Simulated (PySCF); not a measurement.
## Electronic structure of C$_{3}$H$_{4}$ClFO···ClH$_{3}$Si (SMILES FC1(Cl)COC1.[SiH3]Cl) in real space

```json
{"atom": "F", "x (Å)": "-0.1660", "y (Å)": "-0.2857", "z (Å)": "1.5853"}
{"atom": "C", "x (Å)": "-0.1137", "y (Å)": "0.4365", "z (Å)": "0.4426"}
{"atom": "Cl", "x (Å)": "-0.4669", "y (Å)": "2.1113", "z (Å)": "0.8161"}
{"atom": "C", "x (Å)": "1.1425", "y (Å)": "0.1536", "z (Å)": "-0.3855"}
{"atom": "O", "x (Å)": "0.3225", "y (Å)": "-0.3712", "z (Å)": "-1.4429"}
{"atom": "C", "x (Å)": "-0.8992", "y (Å)": "-0.2058", "z (Å)": "-0.7046"}
{"atom": "H", "x (Å)": "1.7163", "y (Å)": "1.0254", "z (Å)": "-0.7091"}
{"atom": "H", "x (Å)": "1.7932", "y (Å)": "-0.6181", "z (Å)": "0.0384"}
{"atom": "H", "x (Å)": "-1.3594", "y (Å)": "-1.1657", "z (Å)": "-0.4516"}
{"atom": "H", "x (Å)": "-1.6041", "y (Å)": "0.4438", "z (Å)": "-1.2296"}
{"atom": "Si", "x (Å)": "0.9393", "y (Å)": "-2.1233", "z (Å)": "-2.9461"}
{"atom": "Cl", "x (Å)": "1.5641", "y (Å)": "-3.1254", "z (Å)": "-1.3022"}
{"atom": "H", "x (Å)": "-0.4946", "y (Å)": "-1.9703", "z (Å)": "-3.0246"}
{"atom": "H", "x (Å)": "1.7585", "y (Å)": "-0.9767", "z (Å)": "-3.2586"}
{"atom": "H", "x (Å)": "1.2374", "y (Å)": "-3.0626", "z (Å)": "-4.0302"}
```

Geometry: GFN1-xTB.

All numbers below come from PBE0-D3(BJ)/def2-SVPD, SCF density, gas phase in PySCF 2.14.0.

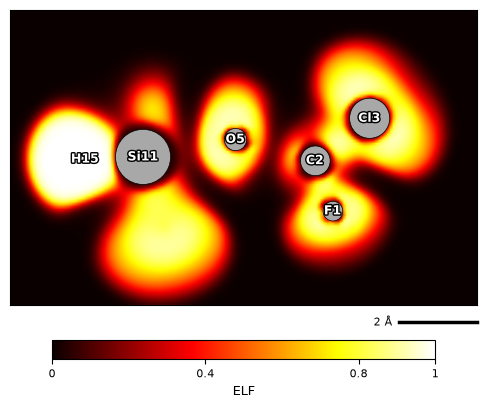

Figure 1. ELF on the plane of atoms F1, C2 and Cl3. Grey discs cover the atomic cores.

What does the map show?

Answer. Atoms in the plane: F, C, Cl, O, Si and H.
Si11···O5 (2.39 Å): the ELF is about 0.15 at the midpoint.
C–F (1.35 Å): the ELF peaks at about 0.85 between the atoms: a shared but strongly polarised pair.
C–Cl (1.75 Å): the ELF peaks at about 0.90 between the atoms; a shared electron pair.
The ELF also peaks beside Cl12, F1, Cl3 and O5, away from the bonds: lone-pair regions.

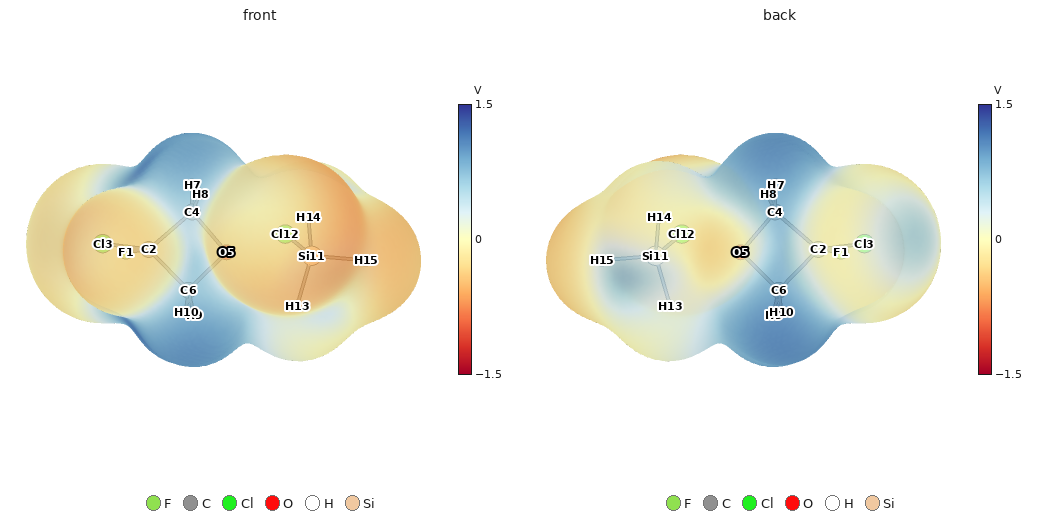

Figure 2. The electrostatic potential painted on the density surface at 0.001 e/bohr³, seen from the front and from behind; the colour scale runs from red (negative) to blue (positive).

Where is the surface potential most negative and most positive?

Answer. The most negative region (about −0.6 V) lies over Cl12, the most positive (about +1.1 V) over C4, C6 and H10. Cl3 shows a σ-hole: about +0.6 V at the tip opposite its bond, against about 0.0 V on its flanks.

How polar is the complex by this calculation?

Answer. Its dipole moment is 2.04 D.

Cost: the PySCF run behind this (15 atoms in its input) took 1.9 min on one thread of Arm Neoverse N1, with a peak memory of 0.66 GiB. The host was shared with other jobs.
